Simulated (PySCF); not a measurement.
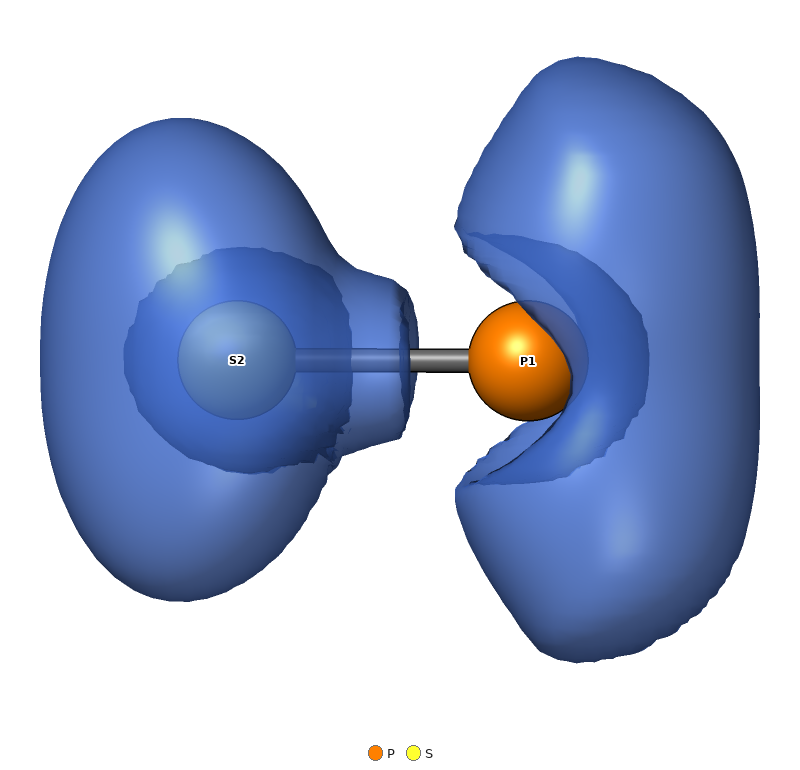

Figure 1: PS (doublet). Isosurface of the electron localisation function at 0.75 (blue), seen from one side. Core shells and regions of very low density are left out.

The calculation used PBE0/def2-SVP, non-relativistic Hamiltonian with scalar-relativistic core potentials where named, at a bond length of 1.911 Å in PySCF 2.14.0.

| atom | x (Å) | y (Å) | z (Å) |
| --- | --- | --- | --- |
| P | 0.0000 | 0.0000 | -0.9707 |
| S | 0.0000 | 0.0000 | 0.9403 |

What do the ELF domains correspond to?

The ELF exceeds this value in one region on S in which the atom's valence shell and bonds are merged and one lobe on P, pointing away from the bonds (non-bonding electrons).

Values along some short contacts:
P–S (1.91 Å): the ELF peaks at about 0.85 between the atoms (localised, covalent bonding).
